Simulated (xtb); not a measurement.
**Run report: TiHSCl3, geometry relaxation (part 1 of 2)**

- system: TiHSCl3, SMILES [SH][Ti]([Cl])([Cl])[Cl]
- method: GFN2-xTB, ALPB solvent nitromethane (xtb 6.7.1 later snapshot)

The geometry comes from this level: PBE0-D4/def2-TZVP.

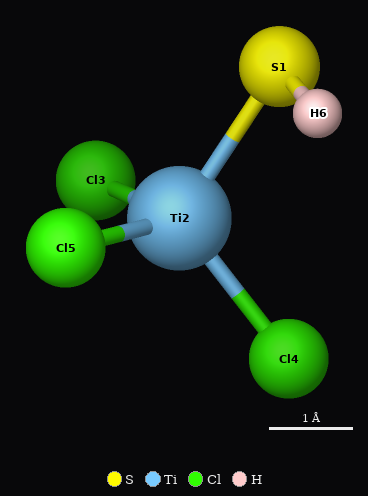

Fig. 1: The input geometry (ball-and-stick view, seen at a tilt; atoms are numbered from 1 in the order of the input). Sticks mark near contacts. Bond lengths as drawn: Cl–Ti 2.16 to 2.17 Å, H–S 1.35 Å and S–Ti 2.25 Å.

Summary:

```json
{"quantity": "outcome", "value": "converged"}
{"quantity": "electrons treated", "value": "32"}
{"quantity": "total energy", "value": "−19.222630 hartree"}
{"quantity": "dispersion energy", "value": "−0.006629 hartree"}
{"quantity": "solvation energy", "value": "−0.009726 hartree"}
{"quantity": "basis functions", "value": "51"}
{"quantity": "HOMO", "value": "−11.29 eV"}
{"quantity": "LUMO", "value": "−9.47 eV"}
{"quantity": "dipole moment", "value": "1.10 D"}
{"quantity": "hardware", "value": "1 thread of Arm Neoverse V2, 24 GiB of memory available, shared host"}
{"quantity": "peak memory", "value": "0.078 GiB"}
```

The input (coord):
```
$coord
     -1.752720980590      1.284446846908      2.689647193180  s
      0.725087914019     -0.515706259410     -0.269285972759  ti
      3.657186968988     -2.398818342600      1.862136123206  cl
     -1.512158844926     -3.141291736965     -2.495950265406  cl
      2.217971552473      2.402786767462     -2.740858771157  cl
     -3.255809140118      2.247073334793      0.866817373366  h
$end
```

Command:
```bash
xtb coord --alpb nitromethane -o > coord.out 2> xtb.err
```

The program's output:
```
* xtb version 6.7.1
   ID    Z sym.   atoms
    1   16 s      1
    2   22 ti     2
    3   17 cl     3-5
    4    1 h      6

           -------------------------------------------------
          |                Calculation Setup                |
           -------------------------------------------------

          program call               : xtb coord --alpb nitromethane -o
          coordinate file            : coord
          omp threads                :                     1

           -------------------------------------------------
          |                 G F N 2 - x T B                 |
           -------------------------------------------------

      * Hamiltonian:
        H0-scaling (s, p, d)           1.850000    2.230000    2.230000
        zeta-weighting                 0.500000
      * Dispersion:
        s8                             2.700000
        a1                             0.520000
        a2                             5.000000
        s9                             5.000000
      * Repulsion:
        kExp                           1.500000    1.000000
        rExp                           1.000000
      * Coulomb:
        alpha                          2.000000
        third order                    shell-resolved
        anisotropic                    true
        a3                             3.000000
        a5                             4.000000
        cn-shift                       1.200000
        cn-exp                         4.000000
        max-rad                        5.000000

      * Solvation model:               ALPB
        Solvent                        nitromethane
        Parameter file                 internal GFN2-xTB/ALPB
        Dielectric constant                3.6562E+01
        Reference state                gsolv [1 M gas/solution]
        Free energy shift                  2.4163E-03 Eh       1.5162E+00 kcal/mol
        Temperature                        2.9815E+02 K
        Density                            1.1400E+00 kg/L
        Solvent mass                       6.1040E+01 g/mol
        Interaction kernel             P16
        Born radius scaling (c1)           1.7003E+00
        Born radii integrator          GBOBC
        Born offset                        0.0000E+00 a0       0.0000E+00 AA
        H-bond correction              true
        Ion screening                  false
        Surface tension                    1.0000E-05 Eh       1.5569E+01 dyn/cm
        Grid points                               230 per atom

          ...................................................
          :                      SETUP                      :
          :.................................................:
          :  # basis functions                  51          :
          :  # atomic orbitals                  46          :
          :  # shells                           16          :
          :  # electrons                        32          :
          :  max. iterations                   250          :
          :  Hamiltonian                  GFN2-xTB          :
          :  restarted?                      false          :
          :  GBSA solvation                   true          :
          :  PC potential                    false          :
          :  electronic temp.          300.0000000     K    :
          :  accuracy                    1.0000000          :
          :  -> integral cutoff          0.2500000E+02      :
          :  -> integral neglect         0.1000000E-07      :
          :  -> SCF convergence          0.1000000E-05 Eh   :
          :  -> wf. convergence          0.1000000E-03 e    :
          :  Broyden damping             0.4000000          :
          :  net charge                          0          :
          :  unpaired electrons                  0          :
          ...................................................

 iter      E             dE          RMSdq      gap      omega  full diag
   1    -19.2426981 -0.192427E+02  0.479E+00    1.46       0.0  T
   2    -19.2535625 -0.108644E-01  0.388E+00    2.26       1.0  T
   3    -19.2608758 -0.731334E-02  0.202E+00    1.91       1.0  T
   4    -19.2611829 -0.307072E-03  0.434E-01    1.84       1.0  T
   5    -19.2611895 -0.660562E-05  0.334E-01    1.83       1.0  T
   6    -19.2612613 -0.717741E-04  0.161E-01    1.90       1.0  T
   7    -19.2612641 -0.282072E-05  0.207E-01    1.85       1.0  T
   8    -19.2612950 -0.309037E-04  0.779E-02    1.89       1.0  T
   9    -19.2613045 -0.945999E-05  0.197E-02    1.87       2.1  T
  10    -19.2613042  0.262571E-06  0.215E-02    1.87       1.9  T
  11    -19.2613046 -0.396112E-06  0.393E-03    1.87      10.4  T
  12    -19.2613046  0.155309E-08  0.499E-03    1.87       8.2  T
  13    -19.2613046 -0.205583E-07  0.318E-03    1.87      12.8  T
  14    -19.2613046 -0.787188E-08  0.588E-04    1.87      69.5  T
  15    -19.2613046 -0.292683E-09  0.308E-04    1.87     132.7  T

   *** convergence criteria satisfied after 15 iterations ***

         #    Occupation            Energy/Eh            Energy/eV
      -------------------------------------------------------------
         1        2.0000           -1.1095497             -30.1924
       ...           ...                  ...                  ...
        10        2.0000           -0.4639947             -12.6259
        11        2.0000           -0.4635677             -12.6143
        12        2.0000           -0.4596545             -12.5078
        13        2.0000           -0.4591948             -12.4953
        14        2.0000           -0.4540169             -12.3544
        15        2.0000           -0.4357026             -11.8561
        16        2.0000           -0.4207616             -11.4495 (HOMO)
        17                         -0.3519283              -9.5765 (LUMO)
        18                         -0.3501764              -9.5288
        19                         -0.3258528              -8.8669
        20                         -0.3203423              -8.7170
        21                         -0.3172844              -8.6337
       ...                                ...                  ...
        46                          0.9997847              27.2055
      -------------------------------------------------------------
                  HL-Gap            0.0688333 Eh            1.8731 eV
             Fermi-level           -0.3863450 Eh          -10.5130 eV

 SCC (total)                   0 d,  0 h,  0 min,  0.008 sec
 SCC setup                      ...        0 min,  0.000 sec (  1.685%)
 Dispersion                     ...        0 min,  0.000 sec (  0.244%)
 classical contributions        ...        0 min,  0.000 sec (  0.046%)
 integral evaluation            ...        0 min,  0.001 sec ( 13.512%)
 iterations                     ...        0 min,  0.005 sec ( 62.137%)
 molecular gradient             ...        0 min,  0.002 sec ( 21.579%)
 printout                       ...        0 min,  0.000 sec (  0.666%)

         :::::::::::::::::::::::::::::::::::::::::::::::::::::
         ::                     SUMMARY                     ::
         :::::::::::::::::::::::::::::::::::::::::::::::::::::
         :: total energy             -19.220235279039 Eh    ::
         :: w/o Gsasa/hb/shift       -19.213476204653 Eh    ::
         :: gradient norm              0.025326872916 Eh/a0 ::
         :: HOMO-LUMO gap              1.873050263068 eV    ::
         ::.................................................::
         :: SCC energy               -19.261296721442 Eh    ::
         :: -> isotropic ES            0.054233847912 Eh    ::
         :: -> anisotropic ES         -0.003128994181 Eh    ::
         :: -> anisotropic XC         -0.000460487600 Eh    ::
         :: -> dispersion             -0.006590213552 Eh    ::
         :: -> Gsolv                  -0.010233772988 Eh    ::
         ::    -> Gelec               -0.003474698601 Eh    ::
         ::    -> Gsasa               -0.008928630715 Eh    ::
         ::    -> Ghb                 -0.000246714791 Eh    ::
         ::    -> Gshift               0.002416271120 Eh    ::
         :: repulsion energy           0.041061442403 Eh    ::
         :: add. restraining           0.000000000000 Eh    ::
         :: total charge              -0.000000000000 e     ::
         :::::::::::::::::::::::::::::::::::::::::::::::::::::

      -----------------------------------------------------------
     |                   =====================                   |
     |                        A N C O P T                        |
     |                   =====================                   |
     |               Approximate Normal Coordinate               |
     |                Rational Function Optimizer                |
      -----------------------------------------------------------

          ...................................................
          :                      SETUP                      :
          :.................................................:
          :   optimization level            normal          :
          :   max. optcycles                   200          :
          :   ANC micro-cycles                  20          :
          :   degrees of freedom                12          :
          :.................................................:
          :   RF solver                   davidson          :
          :   write xtbopt.log                true          :
          :   linear?                        false          :
          :   energy convergence         0.5000000E-05 Eh   :
          :   grad. convergence          0.1000000E-02 Eh/α :
          :   maximum RF displ.          1.0000000          :
          :   Hlow (freq-cutoff)         0.1000000E-01      :
          :   Hmax (freq-cutoff)         5.0000000          :
          :   S6 in model hess.         20.0000000          :
          ...................................................

generating ANC from exact Hessian ...
Using Lindh-Hessian (1995)
 Shifting diagonal of input Hessian by    1.0051667219748310E-002
 Lowest  eigenvalues of input Hessian
    0.010000    0.000000    0.000000    0.000000    0.000000    0.000000
    0.000000    0.010828    0.011361    0.011894    0.012269    0.012604
    0.016108    0.096251    0.176942    0.224904    0.239278    0.777442
 Highest eigenvalues
    0.016108    0.096251    0.176942    0.224904    0.239278    0.777442

........................................................................
.............................. CYCLE    1 ..............................
........................................................................

 iter      E             dE          RMSdq      gap      omega  full diag
   1    -19.2613046 -0.192613E+02  0.368E-04    1.87       0.0  T
   2    -19.2613046 -0.474785E-10  0.130E-04    1.87     315.0  T
   3    -19.2613046 -0.308695E-10  0.927E-05    1.87     440.5  T
     SCC iter.                  ...        0 min,  0.001 sec
     gradient                   ...        0 min,  0.002 sec
 * total energy  :   -19.2202353 Eh     change       -0.1204441E-09 Eh
   gradient norm :     0.0253262 Eh/α   predicted     0.0000000E+00 (-100.00%)
   displ. norm   :     0.2885517 α      lambda       -0.4723530E-02
   maximum displ.:     0.1581530 α      in ANC's #4, #2, #9, ...

........................................................................
.............................. CYCLE    2 ..............................
........................................................................

 iter      E             dE          RMSdq      gap      omega  full diag
   1    -19.2685128 -0.192685E+02  0.111E+00    1.91       0.0  T
   2    -19.2686640 -0.151209E-03  0.607E-01    1.80       1.0  T
   3    -19.2686665 -0.246556E-05  0.188E-01    1.83       1.0  T
   4    -19.2686882 -0.216984E-04  0.139E-01    1.78       1.0  T
   5    -19.2687088 -0.206300E-04  0.418E-02    1.80       1.0  T
   6    -19.2687110 -0.216984E-05  0.203E-02    1.80       2.0  T
   7    -19.2687116 -0.656286E-06  0.124E-02    1.80       3.3  T
   8    -19.2687118 -0.188536E-06  0.683E-03    1.80       6.0  T
   9    -19.2687119 -0.624537E-07  0.258E-03    1.80      15.8  T
  10    -19.2687119 -0.175974E-07  0.154E-03    1.80      26.5  T
  11    -19.2687119 -0.638639E-08  0.652E-04    1.80      62.7  T
  12    -19.2687119 -0.749001E-09  0.276E-04    1.80     148.1  T
     SCC iter.                  ...        0 min,  0.004 sec
     gradient                   ...        0 min,  0.002 sec
 * total energy  :   -19.2224391 Eh     change       -0.2203773E-02 Eh
   gradient norm :     0.0068338 Eh/α   predicted    -0.2558410E-02 (  16.09%)
   displ. norm   :     0.1432018 α      lambda       -0.4123691E-03
   maximum displ.:     0.1291199 α      in ANC's #4, #7, #8, ...

........................................................................
.............................. CYCLE    3 ..............................
........................................................................

 iter      E             dE          RMSdq      gap      omega  full diag
   1    -19.2699846 -0.192700E+02  0.487E-01    1.84       0.0  T
   2    -19.2699949 -0.102902E-04  0.248E-01    1.84       1.0  T
   3    -19.2700003 -0.541032E-05  0.893E-02    1.83       1.0  T
   4    -19.2700022 -0.185152E-05  0.264E-02    1.83       1.5  T
   5    -19.2700025 -0.308950E-06  0.139E-02    1.83       2.9  T
   6    -19.2700026 -0.157102E-06  0.768E-03    1.83       5.3  T
   7    -19.2700027 -0.598186E-07  0.371E-03    1.83      11.0  T
   8    -19.2700027 -0.158684E-07  0.127E-03    1.83      32.1  T
   9    -19.2700027 -0.960561E-09  0.496E-04    1.83      82.2  T
  10    -19.2700027 -0.166157E-09  0.157E-04    1.83     259.4  T
     SCC iter.                  ...        0 min,  0.003 sec
     gradient                   ...        0 min,  0.002 sec
 * total energy  :   -19.2226056 Eh     change       -0.1665460E-03 Eh
   gradient norm :     0.0024338 Eh/α   predicted    -0.2104127E-03 (  26.34%)
   displ. norm   :     0.0333482 α      lambda       -0.3972254E-04
   maximum displ.:     0.0299180 α      in ANC's #7, #8, #4, ...

........................................................................
.............................. CYCLE    4 ..............................
........................................................................

 iter      E             dE          RMSdq      gap      omega  full diag
   1    -19.2695195 -0.192695E+02  0.986E-02    1.82       0.0  T
   2    -19.2695202 -0.605886E-06  0.482E-02    1.82       1.0  T
   3    -19.2695201  0.103020E-06  0.226E-02    1.82       1.8  T
   4    -19.2695205 -0.444092E-06  0.127E-02    1.82       3.2  T
   5    -19.2695206 -0.696572E-07  0.416E-03    1.82       9.8  T
   6    -19.2695206 -0.114352E-07  0.154E-03    1.82      26.5  T
   7    -19.2695206 -0.317435E-08  0.594E-04    1.82      68.8  T
   8    -19.2695206 -0.501622E-09  0.263E-04    1.82     155.3  T
     SCC iter.                  ...        0 min,  0.002 sec
     gradient                   ...        0 min,  0.002 sec
 * total energy  :   -19.2226256 Eh     change       -0.2003099E-04 Eh
   gradient norm :     0.0014308 Eh/α   predicted    -0.1988246E-04 (  -0.74%)
   displ. norm   :     0.0212816 α      lambda       -0.5631478E-05
   maximum displ.:     0.0190987 α      in ANC's #2, #5, #7, ...
```

Timing: the xtb run behind this (6 atoms in its input) took 0.06 s on one thread of Arm Neoverse V2. The machine was shared with other jobs, which can slow a run.
